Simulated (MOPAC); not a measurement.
**Excited-state calculation of C2H9B2N (part 2 of 3)**

C2H9B2N; PM7-, closed shell, COSMO solvent methanol (MOPAC 23.2.5). The atoms were displaced at random from an optimised geometry.

Geometry of the input (Å):
```
B  0.0000  0.0000  0.0000
C  1.5533  0.0000  0.0000
B  1.8980  1.6810  0.0000
C  2.1256  2.4484  1.2962
N  1.9261  2.4121  -1.1578
H  -0.5858  0.0204  -1.1107
H  -0.6496  -0.0887  0.9911
H  1.9605  -0.2917  -0.8034
H  1.9270  -0.3193  0.7767
H  3.0126  2.0190  1.9435
H  1.1035  2.3263  2.0174
H  2.3520  3.4704  1.1846
H  1.8793  1.9089  -2.1271
H  2.1280  3.2085  -1.3778
```

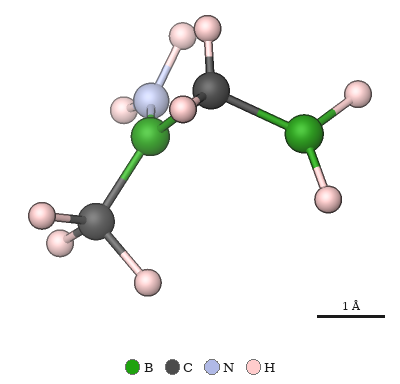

The input geometry (ball-and-stick view, seen at a tilt).

**Output, continued**
```
            104        1   0   1   1   0   1
         11.8464       1   1   0   1   0   1

            105        1   0   1   1   0   1
         14.0929       1   1   0   0   1   1

            106        1   0   1   1   0   1
         12.2489       1   0   1   1   1   0

            107        1   0   1   1   0   1
         15.3969       1   0   1   1   0   1

            108        1   0   1   1   0   1
         16.0044       1   0   1   0   1   1

            109        1   0   1   1   0   1
         17.1648       1   0   0   1   1   1

            110        1   0   1   1   0   1
         11.0165       0   1   1   1   1   0

            111        1   0   1   1   0   1
         12.2268       0   1   1   1   0   1

            112        1   0   1   1   0   1
         15.0083       0   1   1   0   1   1

            113        1   0   1   1   0   1
         15.4632       0   1   0   1   1   1

            114        1   0   1   1   0   1
         17.0514       0   0   1   1   1   1

            115        1   0   1   0   1   1
          9.4430       1   1   1   1   0   0

            116        1   0   1   0   1   1
         14.9999       1   1   1   0   1   0

            117        1   0   1   0   1   1
         15.2503       1   1   1   0   0   1

            118        1   0   1   0   1   1
         13.8515       1   1   0   1   1   0

            119        1   0   1   0   1   1
         14.2427       1   1   0   1   0   1

            120        1   0   1   0   1   1
         14.0721       1   0   1   1   1   0

            121        1   0   1   0   1   1
         16.0044       1   0   1   1   0   1

            122        1   0   1   0   1   1
         15.0594       0   1   1   1   1   0

            123        1   0   1   0   1   1
         15.0540       0   1   1   1   0   1

            124        1   0   0   1   1   1
          9.5078       1   1   1   1   0   0

            125        1   0   0   1   1   1
         13.1630       1   1   1   0   1   0

            126        1   0   0   1   1   1
         14.0282       1   1   1   0   0   1

            127        1   0   0   1   1   1
         14.2147       1   1   0   1   1   0

            128        1   0   0   1   1   1
         15.2207       1   1   0   1   0   1

            129        1   0   0   1   1   1
         14.6177       1   0   1   1   1   0

            130        1   0   0   1   1   1
         17.1648       1   0   1   1   0   1

            131        1   0   0   1   1   1
         14.9253       0   1   1   1   1   0

            132        1   0   0   1   1   1
         15.5346       0   1   1   1   0   1

            133        0   1   1   1   1   0
          6.5038       1   1   1   1   0   0

            134        0   1   1   1   1   0
         12.8954       1   1   1   0   1   0

            135        0   1   1   1   1   0
         11.8308       1   1   1   0   0   1

            136        0   1   1   1   1   0
         12.3542       1   1   0   1   1   0

            137        0   1   1   1   1   0
         11.4304       1   1   0   1   0   1

            138        0   1   1   1   1   0
         17.1123       1   1   0   0   1   1

            139        0   1   1   1   1   0
         10.3993       1   0   1   1   1   0

            140        0   1   1   1   1   0
         11.0165       1   0   1   1   0   1

            141        0   1   1   1   1   0
         15.0594       1   0   1   0   1   1

            142        0   1   1   1   1   0
         14.9253       1   0   0   1   1   1

            143        0   1   1   1   1   0
         15.5325       0   1   1   1   1   0

            144        0   1   1   1   1   0
         14.2120       0   1   1   1   0   1

            145        0   1   1   1   1   0
         20.4289       0   1   1   0   1   1

            146        0   1   1   1   1   0
         19.5893       0   1   0   1   1   1

            147        0   1   1   1   1   0
         17.2131       0   0   1   1   1   1

            148        0   1   1   1   0   1
          6.2395       1   1   1   1   0   0

            149        0   1   1   1   0   1
         11.4154       1   1   1   0   1   0

            150        0   1   1   1   0   1
         11.0582       1   1   1   0   0   1

            151        0   1   1   1   0   1
         11.4890       1   1   0   1   1   0

            152        0   1   1   1   0   1
         11.2726       1   1   0   1   0   1

            153        0   1   1   1   0   1
         15.7388       1   1   0   0   1   1

            154        0   1   1   1   0   1
         10.9021       1   0   1   1   1   0

            155        0   1   1   1   0   1
         12.2268       1   0   1   1   0   1

            156        0   1   1   1   0   1
         15.0540       1   0   1   0   1   1

            157        0   1   1   1   0   1
         15.5346       1   0   0   1   1   1

            158        0   1   1   1   0   1
         14.2120       0   1   1   1   1   0

            159        0   1   1   1   0   1
         13.5990       0   1   1   1   0   1

            160        0   1   1   1   0   1
         18.6002       0   1   1   0   1   1

            161        0   1   1   1   0   1
         18.3753       0   1   0   1   1   1

            162        0   1   1   1   0   1
         17.3672       0   0   1   1   1   1

            163        0   1   1   0   1   1
         11.3266       1   1   1   1   0   0

            164        0   1   1   0   1   1
         19.1032       1   1   1   0   1   0

            165        0   1   1   0   1   1
         17.5303       1   1   1   0   0   1

            166        0   1   1   0   1   1
         17.2750       1   1   0   1   1   0

            167        0   1   1   0   1   1
         15.8430       1   1   0   1   0   1

            168        0   1   1   0   1   1
         14.8992       1   0   1   1   1   0

            169        0   1   1   0   1   1
         15.0083       1   0   1   1   0   1

            170        0   1   1   0   1   1
         20.4289       0   1   1   1   1   0

            171        0   1   1   0   1   1
         18.6002       0   1   1   1   0   1

            172        0   1   0   1   1   1
         10.6859       1   1   1   1   0   0

            173        0   1   0   1   1   1
         16.5608       1   1   1   0   1   0

            174        0   1   0   1   1   1
         15.6026       1   1   1   0   0   1

            175        0   1   0   1   1   1
         16.9326       1   1   0   1   1   0

            176        0   1   0   1   1   1
         16.1154       1   1   0   1   0   1

            177        0   1   0   1   1   1
         14.7394       1   0   1   1   1   0

            178        0   1   0   1   1   1
         15.4632       1   0   1   1   0   1

            179        0   1   0   1   1   1
         19.5893       0   1   1   1   1   0

            180        0   1   0   1   1   1
         18.3753       0   1   1   1   0   1

            181        0   0   1   1   1   1
         10.2016       1   1   1   1   0   0

            182        0   0   1   1   1   1
         14.2876       1   1   1   0   1   0

            183        0   0   1   1   1   1
         14.6975       1   1   1   0   0   1

            184        0   0   1   1   1   1
         14.8420       1   1   0   1   1   0

            185        0   0   1   1   1   1
         15.3927       1   1   0   1   0   1

            186        0   0   1   1   1   1
         14.9596       1   0   1   1   1   0

            187        0   0   1   1   1   1
         17.0514       1   0   1   1   0   1

            188        0   0   1   1   1   1
         17.2131       0   1   1   1   1   0

            189        0   0   1   1   1   1
         17.3672       0   1   1   1   0   1

  STATE       ENERGY (EV)        Q.N.  SPIN   SYMMETRY              POLARIZATION
         ABSOLUTE     RELATIVE                                X           Y           Z

    1    -0.108879    0.000000     1   SINGLET     A         0.0372      0.0092      0.0025
    2     3.685211    3.794090     1   TRIPLET     A
    3     3.972828    4.081707     2   SINGLET     A         0.0015      0.0026      0.0007
    4     4.290604    4.399483     2   TRIPLET     A
    5+    4.312783    4.421662     3+  SINGLET     A
    6     4.457580    4.566459     3   TRIPLET     A
    7     4.638985    4.747864     4   SINGLET     A         0.2044      0.2511      0.0086
    8     4.799174    4.908053     4   TRIPLET     A
    9     5.261143    5.370023     5   SINGLET     A         0.1164      0.0630      0.0019
   10     5.320497    5.429376     5   TRIPLET     A
   11     4.970449    5.079328     6   TRIPLET     A
   12     5.313875    5.422754     6   SINGLET     A         0.0127      0.0143      0.0016
   13     5.640954    5.749833     7   SINGLET     A         0.0391      0.2570      0.0005
   14     6.061911    6.170790     8   SINGLET     A         0.0278      0.0262      0.0078
   15     6.064711    6.173590     7   TRIPLET     A
   16     6.353858    6.462737     9   SINGLET     A         0.0337      0.0581      0.0044
   17     6.357155    6.466034     8   TRIPLET     A
   18     7.786718    7.895598     9   TRIPLET     A
   19     7.966587    8.075466    10   SINGLET     A         0.0063      0.0200      0.0041
   20     8.112315    8.221194    10   TRIPLET     A
   21     8.170792    8.279671    11   SINGLET     A         0.0206      0.0789      0.0306
   22     8.237797    8.346676     1   QUINTET     A
   23     8.264101    8.372980    12   SINGLET     A         0.0134      0.0679      0.0345
   24     8.241764    8.350643    11   TRIPLET     A
   25     8.350977    8.459857    12   TRIPLET     A
   26     8.394083    8.502962     2   QUINTET     A
   27     8.412238    8.521118    13   TRIPLET     A
   28     8.490744    8.599623    13   SINGLET     A         0.0002      0.0002      0.0019
   29     8.797508    8.906387    14   SINGLET     A         0.0018      0.0107      0.0977
   30     8.823165    8.932044    15   SINGLET     A         0.0033      0.0122      0.0927
   31     8.850610    8.959489    14   TRIPLET     A
   32     8.889974    8.998853    15   TRIPLET     A
   33     8.976402    9.085281    16   TRIPLET     A         0.0035      0.0000      0.0000
   35     9.120452    9.229331    17   SINGLET     A         0.0566      0.0280      0.0059
   36     9.242052    9.350931    17   TRIPLET     A
   37     9.280905    9.389784     3   QUINTET     A
   38     9.297317    9.406196    18   TRIPLET     A
   39     9.391547    9.500426    18   SINGLET     A         0.0002      0.0012      0.0000
   40     9.467684    9.576564    19   TRIPLET     A
   41     9.542896    9.651775    19   SINGLET     A         0.0011      0.0033      0.0056
   42     9.544609    9.653488    20   TRIPLET     A
   43     9.686049    9.794928    20   SINGLET     A         0.0065      0.0027      0.0213
   44     9.641110    9.749990    21   TRIPLET     A
   45     9.680988    9.789867    21   SINGLET     A         0.0364      0.0188      0.0001
   46     9.682538    9.791417    22   TRIPLET     A
   47     9.768981    9.877860    22   SINGLET     A         0.0344      0.0108      0.0054
   48     9.714457    9.823337     4   QUINTET     A
   49     9.859908    9.968787    23   TRIPLET     A         0.0003      0.0004      0.0378
   51     9.947399   10.056279    24   TRIPLET     A
   52    10.049443   10.158322    25   TRIPLET     A
   53    10.079967   10.188846     5   QUINTET     A
   54    10.161184   10.270064    26   TRIPLET     A
   55    10.141988   10.250867    24   SINGLET     A         0.0025      0.0035      0.0045
   56    10.202650   10.311529    27   TRIPLET     A
   57    10.096760   10.205640    25   SINGLET     A         0.0298      0.0084      0.0000
   58    10.248518   10.357397    28   TRIPLET     A
   59    10.377579   10.486458    26   SINGLET     A         0.0000      0.0233      0.0161
   60    10.400142   10.509021    29   TRIPLET     A
   61    10.295458   10.404337    30   TRIPLET     A
   62    10.379828   10.488707    27   SINGLET     A         0.0000      0.0017      0.0003
   63    10.652642   10.761521    28   SINGLET     A         0.0019      0.0001      0.0012
   64    10.724031   10.832910    31   TRIPLET     A
   65    10.382425   10.491304    32   TRIPLET     A
   66    10.664272   10.773151    29   SINGLET     A         0.0015      0.0284      0.0006
   67    10.228882   10.337762     6   QUINTET     A
   68    10.620451   10.729330    30   SINGLET     A         0.0025      0.0132      0.0008
   69    10.544892   10.653772    33   TRIPLET     A
   70    10.258487   10.367366    31   SINGLET     A         0.0025      0.0045      0.0003
   71    10.980245   11.089125    32   SINGLET     A         0.0002      0.0036      0.0031
   72    11.437600   11.546479    34   TRIPLET     A
   73    11.364049   11.472928    35   TRIPLET     A
   74    11.021652   11.130531    33   SINGLET     A         0.0000      0.0003      0.0001
   75    11.267301   11.376180    36   TRIPLET     A
   76    11.740672   11.849551    34   SINGLET     A         0.0045      0.0141      0.0027
   77    11.093708   11.202587    35   SINGLET     A         0.0141      0.0024      0.0000
   78    12.007059   12.115938    37   TRIPLET     A
   79    11.786106   11.894985    38   TRIPLET     A
   80    11.872202   11.981082    36   SINGLET     A         0.0012      0.0004      0.0004
   81    12.081085   12.189964     7   QUINTET     A
   82    12.093379   12.202258    39   TRIPLET     A
   83    12.079320   12.188199    37   SINGLET     A         0.0001      0.0000      0.0001
   84    12.330171   12.439051    40   TRIPLET     A
   85    12.214371   12.323250    38   SINGLET     A         0.0001      0.0007      0.0002
   86    12.222428   12.331307    41   TRIPLET     A
   87    12.248765   12.357645    39   SINGLET     A         0.0003      0.0010      0.0000
   88    13.075303   13.184182    40   SINGLET     A         0.0001      0.0003      0.0000
   89    11.827637   11.936516    42   TRIPLET     A
   90    12.073818   12.182698    41   SINGLET     A         0.0000      0.0001      0.0011
   91    13.202508   13.311387    43   TRIPLET     A
   92    13.292423   13.401302    42   SINGLET     A         0.0000      0.0000      0.0001
   93    13.318342   13.427221    44   TRIPLET     A
   94    13.406060   13.514939    45   TRIPLET     A
   95    13.166621   13.275500    43   SINGLET     A         0.0001      0.0003      0.0012
   96    13.547406   13.656285     8   QUINTET     A
   97    13.547269   13.656148    46   TRIPLET     A
   98    13.507275   13.616154    44   SINGLET     A         0.0000      0.0000      0.0004
   99    13.613831   13.722710    47   TRIPLET     A
  100    13.572354   13.681233    45   SINGLET     A         0.0001      0.0002      0.0003
  101    13.649224   13.758104    46   SINGLET     A         0.0002      0.0000      0.0000
  102    13.595766   13.704645    48   TRIPLET     A
  103    13.704279   13.813159    49   TRIPLET     A
  104    13.672646   13.781525    50   TRIPLET     A
  105    13.678738   13.787617     9   QUINTET     A
  106    13.611535   13.720414    51   TRIPLET     A
  107    13.553046   13.661926    47   SINGLET     A         0.0000      0.0001      0.0005
  108    13.775732   13.884611    52   TRIPLET     A
  109    13.801538   13.910417    48   SINGLET     A         0.0000      0.0000      0.0001
  110    13.950083   14.058962    53   TRIPLET     A
  111    14.064453   14.173332    49   SINGLET     A         0.0002      0.0000      0.0001
  112    14.060448   14.169328    50   SINGLET     A         0.0001      0.0001      0.0001
  113    14.003727   14.112607    10   QUINTET     A
  114    14.112225   14.221104    54   TRIPLET     A
  115    14.200543   14.309422    51   SINGLET     A         0.0000      0.0000      0.0002
  116    14.084385   14.193265    55   TRIPLET     A
  117    14.080837   14.189716    56   TRIPLET     A
  118    14.266869   14.375748    52   SINGLET     A         0.0001      0.0001      0.0000
  119    14.097632   14.206511    11   QUINTET     A
  120    14.083137   14.192016    57   TRIPLET     A
  121    14.155183   14.264063    53   SINGLET     A         0.0006      0.0007      0.0005
  122    14.238370   14.347250    58   TRIPLET     A
  123    14.421613   14.530493    54   SINGLET     A         0.0001      0.0005      0.0006
  124    14.473817   14.582696    12   QUINTET     A
  125    14.392095   14.500974    59   TRIPLET     A
  126    14.557637   14.666516    60   TRIPLET     A
  127    14.463174   14.572053    61   TRIPLET     A
  128    14.680492   14.789371    62   TRIPLET     A
  129    14.690084   14.798963    55   SINGLET     A         0.0000      0.0000      0.0001
  130    14.540290   14.649170    56   SINGLET     A         0.0000      0.0001      0.0002
  131    14.742293   14.851173    63   TRIPLET     A
  132    14.789429   14.898308    57   SINGLET     A         0.0000      0.0001      0.0003
  133    14.602850   14.711729    64   TRIPLET     A
  134    14.827701   14.936580    58   SINGLET     A         0.0000      0.0001      0.0003
  135    14.797763   14.906643    65   TRIPLET     A
  136    14.429753   14.538632    66   TRIPLET     A
  137    14.747391   14.856270    13   QUINTET     A
  138    14.979133   15.088012    59   SINGLET     A         0.0003      0.0001      0.0007
  139    13.631715   13.740594    60   SINGLET     A         0.0000      0.0001      0.0000
  140    13.796759   13.905638    67   TRIPLET     A
  141    14.967439   15.076318    61   SINGLET     A         0.0001      0.0000      0.0000
  142    15.005836   15.114715    68   TRIPLET     A
  143    15.121418   15.230298    69   TRIPLET     A
  144    15.112021   15.220900    70   TRIPLET     A
  145    15.144136   15.253015    62   SINGLET     A         0.0000      0.0001      0.0000
  146    15.361752   15.470631    71   TRIPLET     A
  147    15.251124   15.360003    63   SINGLET     A         0.0041      0.0040      0.0030
  148    15.975092   16.083971    64   SINGLET     A         0.0000      0.0001      0.0000
  149    15.680833   15.789712    72   TRIPLET     A
  150    15.519148   15.628027    73   TRIPLET     A
  151    15.967868   16.076748    65   SINGLET     A
  152    15.619605   15.728484    66   SINGLET     A         0.0003      0.0003      0.0001
  153    15.334726   15.443605    67   SINGLET     A         0.0001      0.0001      0.0000
  154    16.150106   16.258986    68   SINGLET     A         0.0000      0.0000      0.0000
  155    15.366018   15.474897    74   TRIPLET     A
  156    15.829102   15.937981    69   SINGLET     A         0.0000      0.0000      0.0000
  157    15.940278   16.049157    75   TRIPLET     A
  158    16.429592   16.538471    76   TRIPLET     A
  159    15.357943   15.466822    77   TRIPLET     A
  160    15.305100   15.413979    14   QUINTET     A
  161    16.484639   16.593518    78   TRIPLET     A
  162    15.908131   16.017010    70   SINGLET     A
  163    16.573374   16.682254    79   TRIPLET     A
  164    16.776887   16.885766    71   SINGLET     A         0.0002      0.0002      0.0001
  165    17.161818   17.270697    72   SINGLET     A         0.0000      0.0000      0.0000
  166    16.777989   16.886868    73   SINGLET     A         0.0002      0.0001      0.0000
  167    17.003210   17.112089    74   SINGLET     A
  168    16.260424   16.369303    75   SINGLET     A         0.0000      0.0001      0.0001
  169    16.184318   16.293197    80   TRIPLET     A
  170    17.346271   17.455150    81   TRIPLET     A
  171    17.059831   17.168710    76   SINGLET     A
  172    17.004091   17.112970    82   TRIPLET     A
  173    16.979462   17.088341    77   SINGLET     A         0.0015      0.0011      0.0001
  174    17.552262   17.661141    83   TRIPLET     A
  175    16.495145   16.604025    78   SINGLET     A         0.0001      0.0000      0.0000
  176    17.678660   17.787539    79   SINGLET     A         0.0008      0.0006      0.0000
  177    17.678756   17.787635    84   TRIPLET     A
  178    17.172483   17.281362    85   TRIPLET     A
  179    17.210515   17.319395    80   SINGLET     A         0.0002      0.0001      0.0000
  180    17.441214   17.550093    86   TRIPLET     A
  181    17.819656   17.928535    87   TRIPLET     A
  182    17.570700   17.679580    81   SINGLET     A
  183    18.588875   18.697754    88   TRIPLET     A
  184    18.597674   18.706553    82   SINGLET     A
  185    18.658195   18.767074    83   SINGLET     A
  186    19.659942   19.768821    89   TRIPLET     A
  187    20.203846   20.312725    84   SINGLET     A
  188    20.693393   20.802272    90   TRIPLET     A
  189    21.960502   22.069381    85   SINGLET     A
           The "+" symbol indicates the root used.

 *                    *
 * JOB ENDED NORMALLY *
 *                    *

 TOTAL JOB TIME:             0.14 SECONDS

 == MOPAC DONE ==
```

Hardware used: one thread of Arm Neoverse N1. The host was shared with other jobs.
